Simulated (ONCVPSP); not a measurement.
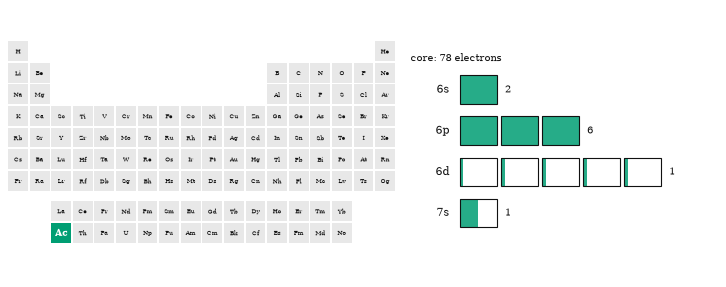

*Left, the place of actinium in the periodic table; right, the valence shells of the reference configuration: a box for each of the 2l + 1 orbitals, shaded by the share of the shell that is filled, with the electron count at the right.*

## Ac: pseudopotential generation

- system: actinium (Ac, Z = 89), core [Xe] 4f14 5d10, reference valence 6s2 6p6 6d1 7s1 (an ion of charge +1), valence charge 11.
- method: ONCV potential, PBEsol, scalar-relativistic, made with ONCVPSP 4.0.1

### Input
```
# ATOM AND REFERENCE CONFIGURATION
# atsym  z   nc   nv     iexc    psfile
  Ac 89.00   13    4  -116133      upf
#
#   n    l    f
    1    0    2.00
    2    0    2.00
    2    1    6.00
    3    0    2.00
    3    1    6.00
    3    2   10.00
    4    0    2.00
    4    1    6.00
    4    2   10.00
    4    3   14.00
    5    0    2.00
    5    1    6.00
    5    2   10.00
    6    0    2.00
    6    1    6.00
    6    2    1.00
    7    0    1.00
#
# PSEUDOPOTENTIAL AND OPTIMIZATION
# lmax
    3
#
#   l,   rc,      ep,       ncon, nbas, qcut
    0    2.30    0.00    4    8    5.40
    1    2.40    0.00    4    7    6.20
    2    3.75    0.00    4    8    4.30
    3    3.85    0.03    4    8    3.40
#
# LOCAL POTENTIAL
# lloc, lpopt,  rc(5),   dvloc0
    4    5    1.55    0.00
#
# VANDERBILT-KLEINMAN-BYLANDER PROJECTORs
# l, nproj, debl
    0    2    2.80
    1    1    3.30
    2    3    3.70
    3    3    3.10
#
# MODEL CORE CHARGE
# icmod, fcfact, rcfact
    3    2.25    1.50
#
# LOG DERIVATIVE ANALYSIS
# epsh1, epsh2, depsh
   -3.00    5.00    0.02
#
# OUTPUT GRID
# rlmax, drl
    6.00    0.01
#
# TEST CONFIGURATIONS
# ncnf
    4
# nvcnf
#   n    l    f
    4
    6    0    2.00
    6    1    6.00
    6    2    1.00
    7    0    2.00
#
    4
    6    0    2.00
    6    1    6.00
    6    2    1.00
    7    0    0.00
#
    4
    6    0    2.00
    6    1    6.00
    6    2    0.00
    7    0    0.00
#
    4
    6    0    2.00
    6    1    6.00
    6    2    2.00
    7    0    1.00
#
```

Command:
```bash
oncvpsp.x < Ac.dat > Ac.out
```

### Output (extracts)
```
ONCVPSP  (Optimized Norm-Conservinng Vanderbilt PSeudopotential)
scalar-relativistic version 4.0.1

#   n    l    f        energy (Ha)
    1    0    2.00    -3.9356850E+03
    2    0    2.00    -7.2673966E+02
    2    1    6.00    -6.1008446E+02
    3    0    2.00    -1.8137986E+02
    3    1    6.00    -1.4872905E+02
    3    2   10.00    -1.1901852E+02
    4    0    2.00    -4.5215017E+01
    4    1    6.00    -3.4540574E+01
    4    2   10.00    -2.3331263E+01
    4    3   14.00    -1.1268632E+01
    5    0    2.00    -9.8707281E+00
    5    1    6.00    -6.6478995E+00
    5    2   10.00    -3.1578082E+00
    6    0    2.00    -1.7069880E+00
    6    1    6.00    -9.5213444E-01
    6    2    1.00    -2.7475934E-01
    7    0    1.00    -3.2005255E-01

Reference configufation results
  iterations    24
  all-electron total energy (Ha)   -2.56972118D+04

Begin loop to  construct optimized pseudo wave functions
and semi-local pseudopoentials for all angular momenta

Calculating optimized projector #   1

 for l=   0

    Fraction of norm inside rc  0.910134
    Optimizing pswf for qcut=   5.40 a_B^-1,  ecut=  14.59 Ha
    Residual kinetic energy error=  2.33D-06 Ha

    Energy error per electron        Cutoff
         Ha          eV             Ha
         0.01000     0.27211        8.01
         0.00100     0.02721       10.38
         0.00010     0.00272       12.14
         0.00001     0.00027       13.79

Calculating optimized projector #   2

 for l=   0

    Fraction of norm inside rc  0.071652
    Optimizing pswf for qcut=   5.40 a_B^-1,  ecut=  14.59 Ha
    Residual kinetic energy error=  2.42D-06 Ha

    Energy error per electron        Cutoff
         Ha          eV             Ha
         0.01000     0.27211        6.84
         0.00100     0.02721        9.73
         0.00010     0.00272       11.85
         0.00001     0.00027       13.64

Calculating optimized projector #   1

 for l=   1

    Fraction of norm inside rc  0.774524
    Optimizing pswf for qcut=   6.21 a_B^-1,  ecut=  19.25 Ha
    Residual kinetic energy error=  1.15D-07 Ha

    Energy error per electron        Cutoff
         Ha          eV             Ha
         0.01000     0.27211        8.28
         0.00100     0.02721       11.50
         0.00010     0.00272       13.92
         0.00001     0.00027       15.88

   Wellstate for l =  2  n = 11
     eigenvalue =   3.4252
     asymptotic potential =   3.9252
     half-point radius =  6.5020

   Wellstate for l =  2  n = 13
     eigenvalue =   7.1252
     asymptotic potential =   7.6252
     half-point radius =  5.9741

Calculating optimized projector #   1

 for l=   2

    Fraction of norm inside rc  0.723957
    Optimizing pswf for qcut=   4.30 a_B^-1,  ecut=   9.24 Ha
    Residual kinetic energy error=  2.51D-09 Ha

    Energy error per electron        Cutoff
         Ha          eV             Ha
         0.01000     0.27211        2.89
         0.00100     0.02721        4.12
         0.00010     0.00272        5.20
         0.00001     0.00027        6.26

Calculating optimized projector #   2

 for l=   2

    Fraction of norm inside rc  0.164598
    Optimizing pswf for qcut=   4.30 a_B^-1,  ecut=   9.24 Ha
    Residual kinetic energy error=  4.57D-05 Ha

    Energy error per electron        Cutoff
         Ha          eV             Ha
         0.01000     0.27211        5.31
         0.00100     0.02721        5.95
         0.00010     0.00272        7.91
         0.00001     0.00027       13.87

Calculating optimized projector #   3

 for l=   2

    Fraction of norm inside rc  0.136315
    Optimizing pswf for qcut=   4.30 a_B^-1,  ecut=   9.24 Ha
    Residual kinetic energy error=  1.62D-02 Ha

    Energy error per electron        Cutoff
         Ha          eV             Ha
         0.01000     0.27211       10.15
         0.00100     0.02721       16.72
         0.00010     0.00272       26.05
         0.00001     0.00027       33.81

WARNING wellstate: localized bound state found for n= 5 l= 3
WARNING this state with energy -0.20727485
WARNING will be used for the first projector

   Wellstate for l =  3  n = 10
     eigenvalue =   2.8927
     asymptotic potential =   3.3927
     half-point radius =  6.6722

   Wellstate for l =  3  n = 12
     eigenvalue =   5.9927
     asymptotic potential =   6.4927
     half-point radius =  6.1574

Calculating optimized projector #   1

 for l=   3

    Fraction of norm inside rc  0.943965
    Optimizing pswf for qcut=   3.40 a_B^-1,  ecut=   5.79 Ha
    Residual kinetic energy error=  2.97D-03 Ha

    Energy error per electron        Cutoff
         Ha          eV             Ha
         0.01000     0.27211        5.26
         0.00100     0.02721       10.57
         0.00010     0.00272       18.40
         0.00001     0.00027       24.36

Calculating optimized projector #   2

 for l=   3

    Fraction of norm inside rc  0.196981
    Optimizing pswf for qcut=   3.40 a_B^-1,  ecut=   5.79 Ha
    Residual kinetic energy error=  5.82D-03 Ha

    Energy error per electron        Cutoff
         Ha          eV             Ha
         0.01000     0.27211        5.55
         0.00100     0.02721       19.27
         0.00010     0.00272       23.78
         0.00001     0.00027       31.78

Calculating optimized projector #   3

 for l=   3

    Fraction of norm inside rc  0.156292
    Optimizing pswf for qcut=   3.40 a_B^-1,  ecut=   5.79 Ha
    Residual kinetic energy error=  1.22D+00 Ha

    Energy error per electron        Cutoff
         Ha          eV             Ha
         0.01000     0.27211        8.82
         0.00100     0.02721       11.98
         0.00010     0.00272       25.93
         0.00001     0.00027       31.18

Construct Vanderbilt / Kleinmman-Bylander projectors

B matrix Hermiticity error, ll=   0
   1   2    1.3142E-04

  Orthonormal projector coefficients  8.1547E+00  8.9068E-01

B matrix Hermiticity error, ll=   2
   1   2    1.4009E-04
   1   3    2.5804E-04
   2   3   -1.2361E-04

  Orthonormal projector coefficients  6.4688E+00  1.3081E+00  3.5318E-01

B matrix Hermiticity error, ll=   3
   1   2    2.2016E-04
   1   3    3.5716E-04
   2   3   -1.0669E-04

  Orthonormal projector coefficients  3.9584E+00  9.6287E-01 -7.2518E-01

Model core correction analysis
  based on d2Exc/dn_idn_j

d2excae - all-electron derivatives

   -2.308107D-02   -1.862556D-02   -5.890015D-03   -2.046416D-03
   -1.862554D-02   -2.027528D-02   -1.138206D-02   -4.427603D-03
   -5.889755D-03   -1.138127D-02   -2.061909D-02   -2.119165D-02
   -2.045713D-03   -4.424546D-03   -2.118187D-02   -3.172861D-02

d2excps - pseudofunction derivatives with no core correction

   -3.608522D-02   -2.492511D-02   -7.797362D-03   -3.725235D-03
   -2.492644D-02   -2.341532D-02   -1.224195D-02   -5.185841D-03
   -7.797498D-03   -1.224116D-02   -2.054553D-02   -2.136206D-02
   -3.725139D-03   -5.182791D-03   -2.135222D-02   -3.195632D-02

rms 2nd derivative error    4.138340E-03

rmatch, rhocmatch    1.3899    2.6704

Teter function model core charge with specified parameters

d2excps - pseudofunction derivatives with core correction

   -2.530342D-02   -1.934335D-02   -6.656635D-03   -2.571166D-03
   -1.934347D-02   -1.983945D-02   -1.142623D-02   -4.751654D-03
   -6.656398D-03   -1.142544D-02   -2.033888D-02   -2.129577D-02
   -2.570516D-03   -4.748661D-03   -2.128590D-02   -3.178911D-02

rms 2nd derivative error    7.160422E-04

Pseudoatom total energy  -29.634497

Diagnostic tests using Vanderbilt-Kleinman-Bylander pseudopotentials
  1 or more projectors used as specified by nproj input data

   l    rcore       rmatch      e in        delta e   norm test  slope test

   0   2.3110872   2.3812568  -1.7069880   0.0000092   1.0002524   1.0002574
   0   2.3110872   2.3812568  -0.3200525   0.0000024   1.0000339   1.0000282

   1   2.4099176   2.4830879  -0.9521344  -0.0000023   0.9999974   1.0000050

   2   3.7519131   3.8658293  -0.2747593  -0.0000002   1.0000190   1.0000223
   2   3.7519131   3.8658293   3.4252407   0.0000455   1.0001450   1.0001450
   2   3.7519131   3.8658293   7.1252407   0.0001208   1.0001909   1.0001909

   3   3.8658293   3.9832043  -0.2072749  -0.0000006   0.9998462   0.9998453
run_diag: lschvkbbe ERROR   2   7   3  60  2.89272514E+00  3.23199766E+00
   3   3.8658293   3.9832043   2.8927251   0.3392725   0.0091599   0.0323909
run_diag: lschvkbbe ERROR   3   8   3  60  5.99272515E+00  6.64199766E+00
   3   3.8658293   3.9832043   5.9927251   0.6492725   0.5369813  16.5052790

 Testing for bound ghosts
   n   l    E NL Schr. Eq   E Basis Diag.   E Cutoff

       0                       -1.840581     49.45  WARNING - GHOST(-)
   1   0       -1.706979       -1.706978     49.45
   2   0       -0.320050       -0.301873     49.45

   2   1       -0.952137       -0.952120     26.71

   3   2       -0.274760       -0.274718     31.50

   4   3       -0.207275       -0.207260     33.09

 Testing for highly-localized positive-energy ghosts
       l    <radius>/rc     E Basis Diag.   E Cutoff

       1        0.876825       -0.210300     26.71  WARNING - GHOST(+)

       2        0.553419        8.033915     31.50  WARNING - GHOST(+)

       3        0.889073        7.074785     33.09  WARNING - GHOST(+)

Test configuration 0

   n   l     f        eae           eps        diff
   1   0  2.0000-3935.68504656
   2   0  2.0000 -726.73965718
   2   1  6.0000 -610.08446339
   3   0  2.0000 -181.37986086
   3   1  6.0000 -148.72905089
   3   2 10.0000 -119.01851887
   4   0  2.0000  -45.21501683
   4   1  6.0000  -34.54057355
   4   2 10.0000  -23.33126348
   4   3 14.0000  -11.26863159
   5   0  2.0000   -9.87072812
   5   1  6.0000   -6.64789949
   5   2 10.0000   -3.15780816
   6   0  2.0000   -1.70698800   -1.70697879    9.22D-06
   6   1  6.0000   -0.95213444   -0.95213669   -2.25D-06
   6   2  1.0000   -0.27475934   -0.27475950   -1.61D-07
   7   0  1.0000   -0.32005255   -0.32005010    2.45D-06

    Total energies and differences
      AE_ref= -2.56972118D+04  AE_tst= -2.56972118D+04  dif=  0.00D+00
      PS_ref= -2.96344975D+01  PS_tst= -2.96344975D+01  dif=  7.11D-15
      PSP excitation error= -7.11D-15

Test configuration 1

   n   l     f        eae           eps        diff
   1   0  2.0000-3935.46954527
   2   0  2.0000 -726.52471717
   2   1  6.0000 -609.86952548
   3   0  2.0000 -181.16489511
   3   1  6.0000 -148.51408653
   3   2 10.0000 -118.80358663
   4   0  2.0000  -45.00007590
   4   1  6.0000  -34.32564960
   4   2 10.0000  -23.11636200
   4   3 14.0000  -11.05373150
   5   0  2.0000   -9.65609187
   5   1  6.0000   -6.43339171
   5   2 10.0000   -2.94362608
   6   0  2.0000   -1.49378079   -1.49351015    2.71D-04
   6   1  6.0000   -0.74011725   -0.74018418   -6.69D-05
   6   2  1.0000   -0.08342064   -0.08344140   -2.08D-05
   7   0  2.0000   -0.14605582   -0.14596085    9.50D-05

    Total energies and differences
      AE_ref= -2.56972118D+04  AE_tst= -2.56974433D+04  dif= -2.31D-01
      PS_ref= -2.96344975D+01  PS_tst= -2.98659371D+01  dif= -2.31D-01
      PSP excitation error=  6.35D-06

Test configuration 2

   n   l     f        eae           eps        diff
   1   0  2.0000-3935.93592602
   2   0  2.0000 -726.98979109
   2   1  6.0000 -610.33458763
   3   0  2.0000 -181.62997802
   3   1  6.0000 -148.97916289
   3   2 10.0000 -119.26859974
   4   0  2.0000  -45.46502090
   4   1  6.0000  -34.79054155
   4   2 10.0000  -23.58119312
   4   3 14.0000  -11.51855450
   5   0  2.0000  -10.12007483
   5   1  6.0000   -6.89698598
   5   2 10.0000   -3.40630549
   6   0  2.0000   -1.95325664   -1.95354708   -2.90D-04
   6   1  6.0000   -1.19506475   -1.19497291    9.18D-05
   6   2  1.0000   -0.48996283   -0.48987256    9.03D-05

    Total energies and differences
      AE_ref= -2.56972118D+04  AE_tst= -2.56967988D+04  dif=  4.13D-01
      PS_ref= -2.96344975D+01  PS_tst= -2.92212823D+01  dif=  4.13D-01
      PSP excitation error= -2.15D-04

Test configuration 3

   n   l     f        eae           eps        diff
   1   0  2.0000-3936.28225055
   2   0  2.0000 -727.33804956
   2   1  6.0000 -610.68278823
   3   0  2.0000 -181.97744835
   3   1  6.0000 -149.32659985
   3   2 10.0000 -119.61629233
   4   0  2.0000  -45.81156986
   4   1  6.0000  -35.13698538
   4   2 10.0000  -23.92761039
   4   3 14.0000  -11.86491092
   5   0  2.0000  -10.46455035
   5   1  6.0000   -7.24080714
   5   2 10.0000   -3.74917603
   6   0  2.0000   -2.28826721   -2.28700148    1.27D-03
   6   1  6.0000   -1.51737628   -1.51702382    3.52D-04

    Total energies and differences
      AE_ref= -2.56972118D+04  AE_tst= -2.56961725D+04  dif=  1.04D+00
      PS_ref= -2.96344975D+01  PS_tst= -2.85949083D+01  dif=  1.04D+00
      PSP excitation error= -2.77D-04

Test configuration 4

   n   l     f        eae           eps        diff
   1   0  2.0000-3935.44065792
   2   0  2.0000 -726.49419938
   2   1  6.0000 -609.83903597
   3   0  2.0000 -181.13459133
   3   1  6.0000 -148.48379155
   3   2 10.0000 -118.77315968
   4   0  2.0000  -44.96996619
   4   1  6.0000  -34.29553978
   4   2 10.0000  -23.08621851
   4   3 14.0000  -11.02360065
   5   0  2.0000   -9.62602084
   5   1  6.0000   -6.40329847
   5   2 10.0000   -2.91323524
   6   0  2.0000   -1.46372812   -1.46409057   -3.62D-04
   6   1  6.0000   -0.71336689   -0.71321774    1.49D-04
   6   2  2.0000   -0.06821637   -0.06795262    2.64D-04
   7   0  1.0000   -0.13493597   -0.13497234   -3.64D-05

    Total energies and differences
      AE_ref= -2.56972118D+04  AE_tst= -2.56973786D+04  dif= -1.67D-01
      PS_ref= -2.96344975D+01  PS_tst= -2.98010410D+01  dif= -1.67D-01
      PSP excitation error= -2.25D-04
```

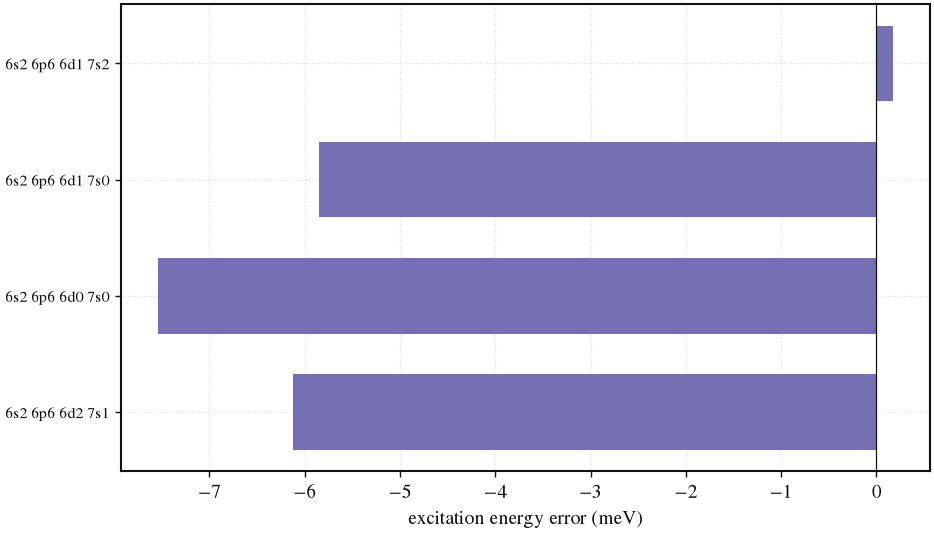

*Errors, all-electron minus pseudo, of the energies of valence configurations relative to the unpolarised reference 6s2 6p6 6d1 7s1.*

- Worst configuration: 6s2 6p6 6d0 7s0 (charge +3): the error is -7.5 meV on an all-electron energy of +28.28 eV relative to the reference, or 0.027 %.
- Configurations within 10 meV and within 50 meV: 4 and 4 of 4.
- Errors in meV: 6s2 6p6 6d1 7s2: +0.2; 6s2 6p6 6d1 7s0: -5.9; 6s2 6p6 6d0 7s0: -7.5; 6s2 6p6 6d2 7s1: -6.1. The potential isn't sound: its ghost test gives GHOST(-) flagged for s at -50.1 eV; GHOST(+) flagged for p at -5.7 eV, d at 218.6 eV, f at 192.5 eV.

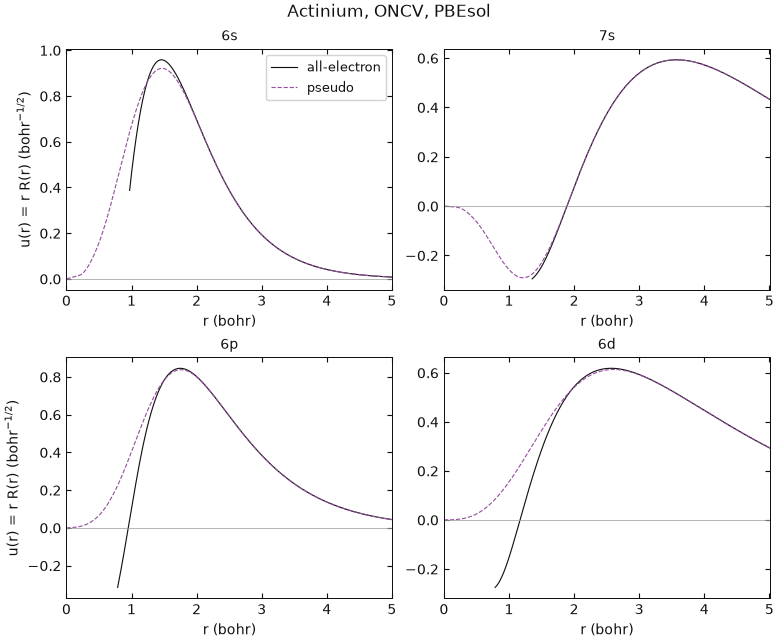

*Partial waves u(r) = r R(r), all-electron (solid) and pseudo (dashed). The innermost oscillations of some all-electron curves aren't drawn. Reference configuration 6s2 6p6 6d1 7s1.*

- Matching radii: 6s at 2.30 bohr; 7s at 2.30 bohr; 6p at 2.40 bohr; 6d at 3.75 bohr. The curves merge smoothly, so the plot gives these only roughly.
- Nodes of the pseudo-waves: 6s has no node; 7s has a node at about 1.9 bohr; 6p has no node; 6d has no node. A node in 7s is expected, since a lower shell of the same l is also in the valence and the two must stay orthogonal.

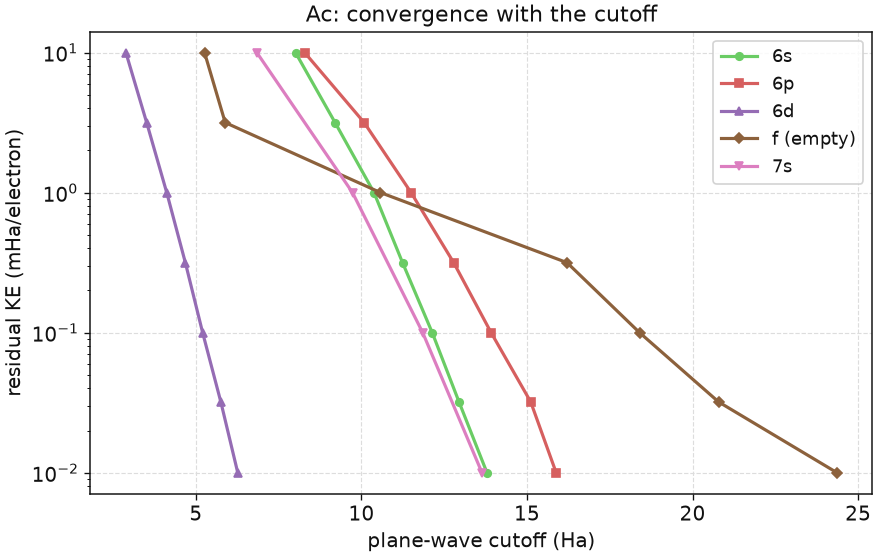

*Residual kinetic energy of the pseudo-waves (the first of each channel, and further valence shells) beyond the plane-wave cutoff, as the generator prints it.*

- Cutoffs for 1 mHa per electron: 6p: 11 Ha; f (empty): 11 Ha; 6s: 10 Ha; 7s: 9.7 Ha; 6d: 4.1 Ha.
- Cutoffs for the occupied states: 12 Ha for 1 mHa and 14 Ha for 0.1 mHa per electron. The first is set by 6p.

### Results in brief

- outcome: generated, with a ghost state
- cutoffs needed: 12 Ha and 14 Ha (the cutoffs at which the residual kinetic energy of the hardest occupied pseudo-wave falls to 1 and 0.1 mHa per electron)
- ghost test: GHOST(-) flagged for s at -50.1 eV; GHOST(+) flagged for p at -5.7 eV, d at 218.6 eV, f at 192.5 eV
- largest excitation error: -7.5 meV (all-electron minus pseudo) for 6s2 6p6 6d0 7s0, out of 4 test configurations
- rms error of d²Exc/dni dnj: 4.14 mHa without and 0.72 mHa with the model core
- clearest signs, in the scattering phases, of states that the all-electron atom lacks: p near −0.2 Ha
- range over which the phases arctan(r R′/R) at the test radius agree within 0.05 rad (a looser test near the poles than one of phase shifts): p: up to about -0.3 Ha; d: up to about 0.4 Ha; f: not judged, since its reference level lies on a steep step; s: not judged, the stored energies step over a narrow level
- hardware: 1 CPU thread, shared host
- wall time: 6.3 s

### Notes

The potential has a bound ghost state, so it can't be used as it stands. Warnings of the program, in the generation or the tests: wellstate: localized bound state found for n= 5 l= 3.
